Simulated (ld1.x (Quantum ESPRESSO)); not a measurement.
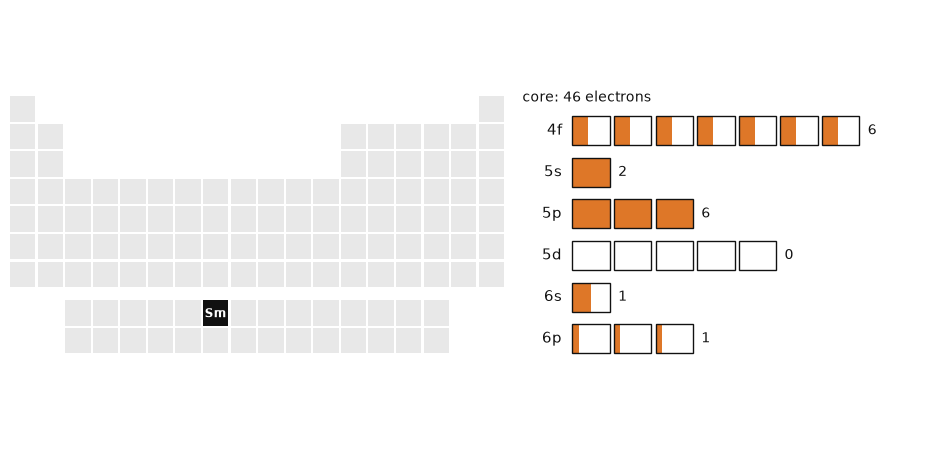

**Figure 1.** Left, the place of samarium in the periodic table; right, the valence shells of the reference configuration: a box for each of the 2l + 1 orbitals, shaded by the share of the shell that is filled, with the electron count at the right.

Pseudopotential generation, with input and output: Sm

System: samarium (Sm, Z = 62), core [Kr] 4d10, reference valence 4f6 5s2 5p6 5d0 6s1 6p1, valence charge 16.
Method: PAW potential, PBE, scalar-relativistic, made with ld1.x (Quantum ESPRESSO) 7.5.

The input:
```
 &input
   title='Sm', zed=62., rel=1, dft='PBE', iswitch=3,
   config='[Xe] 4f6 5d0 6s1 6p1',
   nld=4, rlderiv=3.15, eminld=-5.0, emaxld=5.0, deld=0.02
 /
 &inputp
   pseudotype=3, lpaw=.true., tm=.true., lloc=-1, rcloc=1.60,
   nlcc=.true., new_core_ps=.true.,
   which_augfun='BESSEL', rmatch_augfun=0.65,
   file_pseudopw='Sm.UPF', file_wfcaegen='ae.wfc', file_wfcncgen='nc.wfc', file_beta='beta', file_chi='chi', file_wfcusgen='us.wfc'
 /
8
5S  1  0   2.00   0.00  1.80  2.40  0.0
6S  2  0   1.00   0.00  1.80  2.40  0.0
5P  2  1   6.00   0.00  2.15  2.90  0.0
6P  3  1   1.00   0.00  2.15  2.90  0.0
5D  3  2   0.00   0.00  2.15  2.75  0.0
5D  3  2   0.00   1.65  2.15  2.75  0.0
4F  4  3   6.00   0.00  0.68  0.72  0.0
4F  4  3   0.00   0.80  0.68  0.72  0.0
 &test
   configts(1)='4f6 5s2 5p6 5d0 6s1 6p1'
 /
```

Input of the test run:
```
 &input
   title='Sm', zed=62., rel=1, dft='PBE', iswitch=2,
   config='[Xe] 4f6 5d0 6s1 6p1'
 /
 &test
   file_pseudo='Sm.UPF', nconf=8,
   configts(1)='4f6 5s2 5p6 5d0 6s1 6p1',
   configts(2)='4f6 5s2 5p6 5d0 6s2 6p0',
   configts(3)='4f6 5s2 5p6 5d0 6s1 6p0',
   configts(4)='4f6 5s2 5p6 5d0 6s0 6p0',
   configts(5)='4f6 5s2 5p6 5d0 6s0 6p2',
   configts(6)='4f5 5s2 5p6 5d0 6s2 6p0',
   configts(7)='4f6 5s2 5p6 5d1 6s1 6p0',
   configts(8)='4f6 5s1 5p6 5d0 6s2 6p0'
 /
```

Hardware: 1 CPU thread, shared host.

Launched with:
```bash
ld1.x < Sm.in > Sm.out
```

The program's output:
```
     Program LD1 v.7.5
     --------------------------- All-electron run ----------------------------

     Sm
     scalar relativistic calculation

     atomic number is 62.00
     dft =PBE   lsd =0 sic =0 latt =0  beta=0.20 tr2=1.0E-14
     Exchange-correlation= PBE
                           (   1   4   3   4   0   0   0)
     mesh =1259 r(mesh) =  99.27220 a.u. xmin = -7.00 dx = 0.01250
     1 Ry =  13.60569312 eV, c = 137.03599908

     n l     nl                  e(Ry)          e(Ha)          e(eV)
     1 0     1S 1( 2.00)     -3431.0288     -1715.5144    -46681.5254
     2 0     2S 1( 2.00)      -560.7378      -280.3689     -7629.2263
     2 1     2P 1( 6.00)      -500.1766      -250.0883     -6805.2495
     3 0     3S 1( 2.00)      -122.9265       -61.4633     -1672.5008
     3 1     3P 1( 6.00)      -103.9978       -51.9989     -1414.9616
     4 0     4S 1( 2.00)       -24.5001       -12.2500      -333.3406
     4 1     4P 1( 6.00)       -18.2811        -9.1406      -248.7277
     3 2     3D 1(10.00)       -78.3856       -39.1928     -1066.4902
     5 0     5S 1( 2.00)        -3.2772        -1.6386       -44.5883
     5 1     5P 1( 6.00)        -1.8033        -0.9017       -24.5353
     4 2     4D 1(10.00)        -9.5594        -4.7797      -130.0626
     4 3     4F 1( 6.00)        -0.2750        -0.1375        -3.7414
     5 2     5D 1( 0.00)        -0.1944        -0.0972        -2.6445
     6 0     6S 1( 1.00)        -0.3154        -0.1577        -4.2918
     6 1     6P 1( 1.00)        -0.1311        -0.0656        -1.7843

     final scf error:  4.3E-15 reached in  29 iterations

     Etot =  -20854.253460 Ry,  -10427.126730 Ha, -283736.572888 eV

     Ekin =   22293.592300 Ry,   11146.796150 Ha,  303319.775447 eV
     Encl =  -50763.936631 Ry,  -25381.968315 Ha, -690678.543514 eV
     Eh   =    8086.522589 Ry,    4043.261295 Ha,  110022.744784 eV
     Exc  =    -470.431719 Ry,    -235.215860 Ha,   -6400.549605 eV

     normalization and overlap integrals

     s(1S/1S) =  1.000000  <r> =   0.0227  <r2> =    0.0007  r(max) =   0.0144
     s(2S/2S) =  1.000000  <r> =   0.0970  <r2> =    0.0111  r(max) =   0.0819
     s(2P/2P) =  1.000000  <r> =   0.0855  <r2> =    0.0089  r(max) =   0.0662
     s(3S/3S) =  1.000000  <r> =   0.2549  <r2> =    0.0742  r(max) =   0.2341
     s(3P/3P) =  1.000000  <r> =   0.2533  <r2> =    0.0743  r(max) =   0.2283
     s(4S/4S) =  1.000000  <r> =   0.5791  <r2> =    0.3785  r(max) =   0.5408
     s(4P/4P) =  1.000000  <r> =   0.6132  <r2> =    0.4277  r(max) =   0.5615
     s(3D/3D) =  1.000000  <r> =   0.2310  <r2> =    0.0627  r(max) =   0.1869
     s(5S/5S) =  1.000000  <r> =   1.4095  <r2> =    2.2358  r(max) =   1.2654
     s(5P/5P) =  1.000000  <r> =   1.6573  <r2> =    3.1239  r(max) =   1.4339
     s(4D/4D) =  1.000000  <r> =   0.6707  <r2> =    0.5222  r(max) =   0.5903
     s(4F/4F) =  1.000000  <r> =   1.0120  <r2> =    1.4329  r(max) =   0.6129
     s(5D/5D) =  1.000000  <r> =   3.1262  <r2> =   12.1478  r(max) =   2.1391
     s(6S/6S) =  1.000000  <r> =   4.2338  <r2> =   20.3396  r(max) =   3.6160
     s(6P/6P) =  1.000000  <r> =   5.7922  <r2> =   38.3041  r(max) =   4.8811

     ------------------------ End of All-electron run ------------------------

     --------------------- Generating PAW atomic setup --------------------

      Generating local potential from pseudized AE potential:
      Matching radius rcloc =   1.6000

      Local pseudo, rcloc= 1.605 Estimated cut-off energy=     9.63 Ry

      Computing core charge for nlcc:

       r > 0.90 : true rho core
      Core charge pseudized with two Bessel functions
      Integrated core pseudo-charge :  25.12
      Wfc-us  5S rcutus= 2.394  Estimated cut-off energy=     9.77 Ry
      Wfc-us  6S rcutus= 2.394  Estimated cut-off energy=    19.82 Ry
      Wfc-us  5P rcutus= 2.924  Estimated cut-off energy=    10.18 Ry
      Wfc-us  6P rcutus= 2.924  Estimated cut-off energy=    19.07 Ry
      Wfc-us  5D rcutus= 2.781  Estimated cut-off energy=    14.65 Ry
      Wfc-us  5D rcutus= 2.781  Estimated cut-off energy=    26.35 Ry
      Wfc-us  4F rcutus= 0.721  Estimated cut-off energy=   295.33 Ry
      Wfc-us  4F rcutus= 0.721  Estimated cut-off energy=   298.29 Ry

     Required augmentation: BESSEL   radius:    0.650000
     Suggested rho cutoff for augmentation: 363.25 Ry

     Estimated PAW energy = -603.660212 Ryd

     The PAW screened D coefficients
     8.19920     5.06541     0.00000     0.00000     0.00000     0.00000
     0.00000     0.00000
     5.06541     2.80286     0.00000     0.00000     0.00000     0.00000
     0.00000     0.00000
     0.00000     0.00000     0.09977     1.23754     0.00000     0.00000
     0.00000     0.00000
     0.00000     0.00000     1.23754     1.01620     0.00000     0.00000
     0.00000     0.00000
     0.00000     0.00000     0.00000     0.00000     0.15273     0.41083
     0.00000     0.00000
     0.00000     0.00000     0.00000     0.00000     0.41083     0.43702
     0.00000     0.00000
     0.00000     0.00000     0.00000     0.00000     0.00000     0.00000
   -13.35175   -10.58227
     0.00000     0.00000     0.00000     0.00000     0.00000     0.00000
   -10.58227    -8.40643

     The PAW descreened D coefficients (US)
    -1.79577    -3.47235     0.00000     0.00000     0.00000     0.00000
     0.00000     0.00000
    -3.47235    -2.54615     0.00000     0.00000     0.00000     0.00000
     0.00000     0.00000
     0.00000     0.00000     9.00434    -3.66899     0.00000     0.00000
     0.00000     0.00000
     0.00000     0.00000    -3.66899    -4.60668     0.00000     0.00000
     0.00000     0.00000
     0.00000     0.00000     0.00000     0.00000     1.08235    -1.08527
     0.00000     0.00000
     0.00000     0.00000     0.00000     0.00000    -1.08527    -4.67515
     0.00000     0.00000
     0.00000     0.00000     0.00000     0.00000     0.00000     0.00000
   -10.65868    -8.45047
     0.00000     0.00000     0.00000     0.00000     0.00000     0.00000
    -8.45047    -6.67665

     ------------------- End of pseudopotential generation -------------------

     --------------------------- All-electron run ----------------------------

     Sm
     scalar relativistic calculation

     atomic number is 62.00
     dft = SLA  PW   PBX  PBC   lsd =0 sic =0 latt =0  beta=0.20 tr2=1.0E-14
     Exchange-correlation=  SLA  PW   PBX  PBC
                           (   1   4   3   4   0   0   0)
     mesh =1259 r(mesh) =  99.27220 a.u. xmin = -7.00 dx = 0.01250
     1 Ry =  13.60569312 eV, c = 137.03599908

     n l     nl                  e(Ry)          e(Ha)          e(eV)
     1 0     1S 1( 2.00)     -3431.0288     -1715.5144    -46681.5254
     2 0     2S 1( 2.00)      -560.7378      -280.3689     -7629.2263
     2 1     2P 1( 6.00)      -500.1766      -250.0883     -6805.2495
     3 0     3S 1( 2.00)      -122.9265       -61.4633     -1672.5008
     3 1     3P 1( 6.00)      -103.9978       -51.9989     -1414.9616
     4 0     4S 1( 2.00)       -24.5001       -12.2500      -333.3406
     4 1     4P 1( 6.00)       -18.2811        -9.1406      -248.7277
     3 2     3D 1(10.00)       -78.3856       -39.1928     -1066.4902
     5 0     5S 1( 2.00)        -3.2772        -1.6386       -44.5883
     5 1     5P 1( 6.00)        -1.8033        -0.9017       -24.5353
     4 2     4D 1(10.00)        -9.5594        -4.7797      -130.0626
     4 3     4F 1( 6.00)        -0.2750        -0.1375        -3.7414
     5 2     5D 1( 0.00)        -0.1944        -0.0972        -2.6445
     6 0     6S 1( 1.00)        -0.3154        -0.1577        -4.2918
     6 1     6P 1( 1.00)        -0.1311        -0.0656        -1.7843

     final scf error:  4.3E-15 reached in  29 iterations

     Etot =  -20854.253460 Ry,  -10427.126730 Ha, -283736.572888 eV

     Ekin =   22293.592300 Ry,   11146.796150 Ha,  303319.775447 eV
     Encl =  -50763.936631 Ry,  -25381.968315 Ha, -690678.543514 eV
     Eh   =    8086.522589 Ry,    4043.261295 Ha,  110022.744784 eV
     Exc  =    -470.431719 Ry,    -235.215860 Ha,   -6400.549605 eV

     normalization and overlap integrals

     s(1S/1S) =  1.000000  <r> =   0.0227  <r2> =    0.0007  r(max) =   0.0144
     s(2S/2S) =  1.000000  <r> =   0.0970  <r2> =    0.0111  r(max) =   0.0819
     s(2P/2P) =  1.000000  <r> =   0.0855  <r2> =    0.0089  r(max) =   0.0662
     s(3S/3S) =  1.000000  <r> =   0.2549  <r2> =    0.0742  r(max) =   0.2341
     s(3P/3P) =  1.000000  <r> =   0.2533  <r2> =    0.0743  r(max) =   0.2283
     s(4S/4S) =  1.000000  <r> =   0.5791  <r2> =    0.3785  r(max) =   0.5408
     s(4P/4P) =  1.000000  <r> =   0.6132  <r2> =    0.4277  r(max) =   0.5615
     s(3D/3D) =  1.000000  <r> =   0.2310  <r2> =    0.0627  r(max) =   0.1869
     s(5S/5S) =  1.000000  <r> =   1.4095  <r2> =    2.2358  r(max) =   1.2654
     s(5P/5P) =  1.000000  <r> =   1.6573  <r2> =    3.1239  r(max) =   1.4339
     s(4D/4D) =  1.000000  <r> =   0.6707  <r2> =    0.5222  r(max) =   0.5903
     s(4F/4F) =  1.000000  <r> =   1.0120  <r2> =    1.4329  r(max) =   0.6129
     s(5D/5D) =  1.000000  <r> =   3.1262  <r2> =   12.1478  r(max) =   2.1391
     s(6S/6S) =  1.000000  <r> =   4.2338  <r2> =   20.3396  r(max) =   3.6160
     s(6P/6P) =  1.000000  <r> =   5.7922  <r2> =   38.3041  r(max) =   4.8811

     ------------------------ End of All-electron run ------------------------

     Computing logarithmic derivative in   3.13189
     Computing logarithmic derivative in   3.13189
     Computing the partial wave expansion
     R is outside the sphere for l=    0 j= 0.00
     R is outside the sphere for l=    0 j= 0.00
     R is outside the sphere for l=    1 j= 0.00
     R is outside the sphere for l=    1 j= 0.00
     R is outside the sphere for l=    2 j= 0.00
     R is outside the sphere for l=    2 j= 0.00
     R is outside the sphere for l=    3 j= 0.00
     R is outside the sphere for l=    3 j= 0.00

     ---------------------- Testing the pseudopotential ----------------------

     Sm
     scalar relativistic calculation

     atomic number is 62.00   valence charge is 16.00
     dft = SLA  PW   PBX  PBC   lsd =0 sic =0 latt =0  beta=0.20 tr2=1.0E-14
     mesh =1259 r(mesh) =  99.27220 xmin = -7.00 dx = 0.01250

     n l     nl             e AE (Ry)        e PS (Ry)    De AE-PS (Ry)
     4 3     4F   1( 6.00)       -0.27499       -0.27502        0.00003
     1 0     5S   1( 2.00)       -3.27718       -3.27720        0.00003
     2 1     5P   1( 6.00)       -1.80331       -1.80333        0.00003
     3 2     5D   1( 0.00)       -0.19437       -0.19438        0.00001
     2 0     6S   1( 1.00)       -0.31544       -0.31545        0.00001
     3 1     6P   1( 1.00)       -0.13114       -0.13115        0.00001

     eps = 5.8E-15  iter = 18

     Etot =  -20854.253460 Ry,  -10427.126730 Ha, -283736.572888 eV
     Etotps =  -603.660200 Ry,    -301.830100 Ha,   -8213.215429 eV

     Ekin =     315.215830 Ry,     157.607915 Ha,    4288.729845 eV
     Encl =    -595.761716 Ry,    -297.880858 Ha,   -8105.751078 eV
     Ehrt =     147.317359 Ry,      73.658680 Ha,    2004.354778 eV
     Ecxc =    -470.431673 Ry,    -235.215836 Ha,   -6400.548974 eV
     (Ecc =     -85.961896 Ry,     -42.980948 Ha,   -1169.571175 eV)

     ---------------------- End of pseudopotential test ----------------------
```

Output of the test run (extracts):
```
     ---------------------- Testing the pseudopotential ----------------------

     Sm
     scalar relativistic calculation

     atomic number is 62.00   valence charge is 16.00
     dft =SLA  PW   PBX  PBC   lsd =0 sic =0 latt =0  beta=0.20 tr2=1.0E-14
     mesh =1259 r(mesh) =  99.27220 xmin = -7.00 dx = 0.01250

     n l     nl             e AE (Ry)        e PS (Ry)    De AE-PS (Ry)
     4 3     4F   1( 6.00)       -0.27499       -0.27502        0.00003
     1 0     5S   1( 2.00)       -3.27718       -3.27720        0.00003
     2 1     5P   1( 6.00)       -1.80331       -1.80333        0.00003
     3 2     5D   1( 0.00)       -0.19437       -0.19438        0.00001
     2 0     6S   1( 1.00)       -0.31544       -0.31545        0.00001
     3 1     6P   1( 1.00)       -0.13114       -0.13115        0.00001

     eps = 7.0E-15  iter = 18

     Etot =  -20854.253460 Ry,  -10427.126730 Ha, -283736.572888 eV
     Etotps =  -603.660200 Ry,    -301.830100 Ha,   -8213.215430 eV

     Ekin =     315.215830 Ry,     157.607915 Ha,    4288.729845 eV
     Encl =    -595.761716 Ry,    -297.880858 Ha,   -8105.751080 eV
     Ehrt =     147.317359 Ry,      73.658680 Ha,    2004.354779 eV
     Ecxc =    -470.431673 Ry,    -235.215836 Ha,   -6400.548974 eV
     (Ecc =     -85.961896 Ry,     -42.980948 Ha,   -1169.571175 eV)

     ---------------------- End of pseudopotential test ----------------------
```

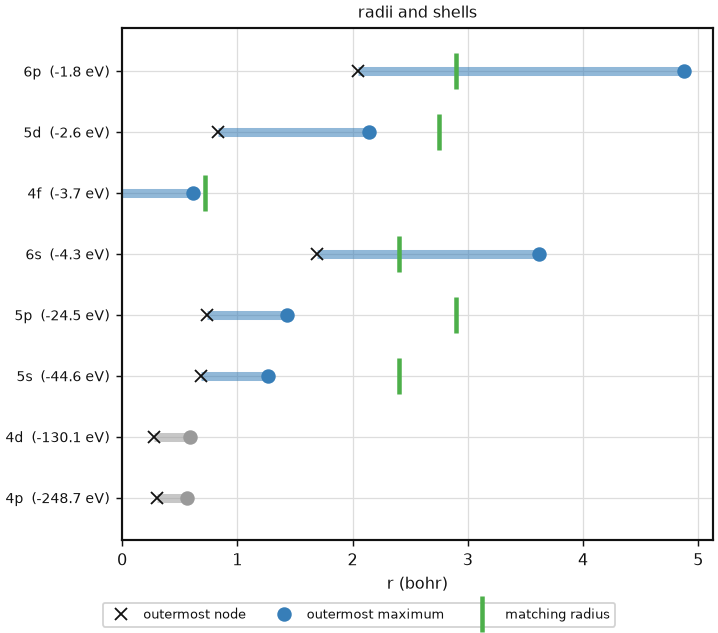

**Figure 2.** Outer shells of the all-electron reference atom: each bar runs from the outermost node (or the nucleus) to the outermost maximum of u(r); the tick is the radius chosen for the pseudo-wave. Shells without a tick have no pseudo-wave of their own. Levels, nodes and maxima are from ld1.x, scalar-relativistic.

- Radii against the shells: 5s: 2.40 bohr, outside the maximum; 5p: 2.90 bohr, outside the maximum; 6s: 2.40 bohr, between node and maximum; 4f: 0.72 bohr, outside the maximum; 5d: 2.75 bohr, outside the maximum; 6p: 2.90 bohr, between node and maximum. The p and d channels couldn't be tested for ghost states or cutoffs, since the overlap operator isn't positive definite there.

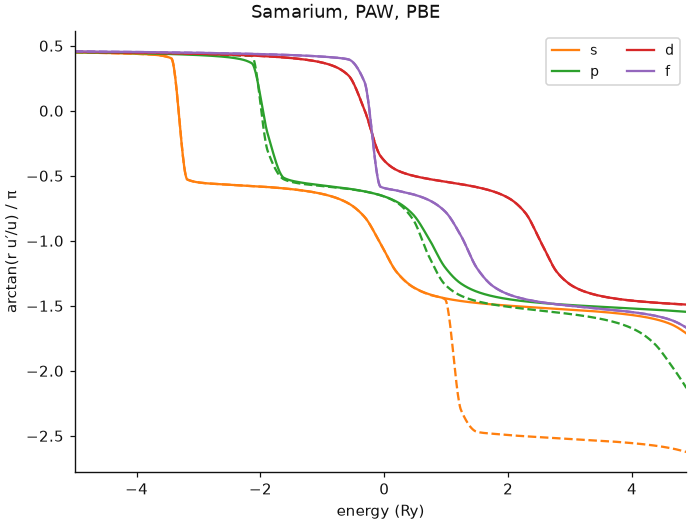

**Figure 3.** Unwrapped phase arctan(r u′/u) in units of π against energy, all-electron (solid) and pseudo (dashed); the pseudo phase is matched to the all-electron one at the reference energy. Here u = r R(r). A near-vertical step is a level narrower than the spacing of the points behind the curves.

- First channel to depart above its reference energy: the p channel: its phase error passes 0.05 rad 0.5 Ry above its reference energy, against 1.4 Ry for s.
- Range over which the phases agree within 0.05 rad: s: up to about 1.1 Ry; p: between about -1.8 and 0.3 Ry; d: over the whole range drawn; f: over the whole range drawn. The potential isn't sound: its overlap operator has a negative eigenvalue, -0.42.

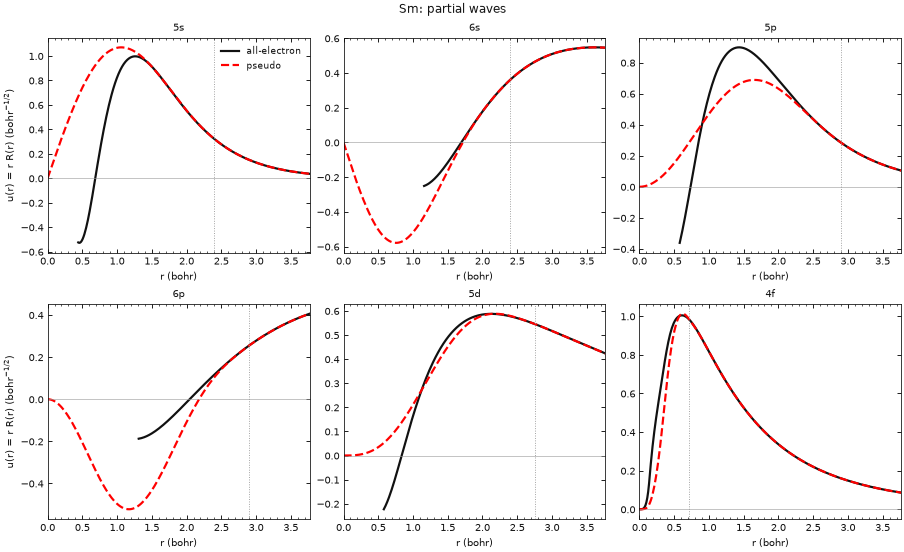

**Figure 4.** Pseudo-waves (dashed) against the all-electron radial functions (solid). Dotted lines mark the matching radii. The innermost oscillations of some all-electron curves aren't drawn. Pseudo-waves: 5s has no node; 6s has a node at about 1.7 bohr; 5p has no node; 6p has a node at about 2.2 bohr; 5d has no node; 4f has no node. A node in 6s and 6p is allowed, since a lower shell of the same l is also in the valence.

Summary:

- outcome: generated, but the overlap operator is not positive, so unusable
- configuration tests: test run stopped at test 1 of 7 (negative rho)
- lowest eigenvalue of the overlap operator S in a Bessel basis (separate test): -0.42 (p channel); it is negative, so in a basis up to 400 Ry S is not positive definite
- clearest signs, in the scattering phases, of states that the all-electron atom lacks: s near 1.2 Ry
- range over which the phases arctan(r u′/u) at the test radius agree within 0.05 rad (a looser test near the poles than one of phase shifts): s: up to about 1.1 Ry; p: between about -1.8 and 0.3 Ry; d: over the whole range computed; f: over the whole range computed
- wall time: 2.2 s

Notes:

The Bessel test looks below the valence levels only. The scattering phases show an s state near 1.2 Ry, 1.5 Ry above the channel's reference energy, that the all-electron atom lacks, which is too close to the valence region for the potential to be used. The p and d channels couldn't be tested for ghost states or cutoffs, since the overlap operator isn't positive definite there.
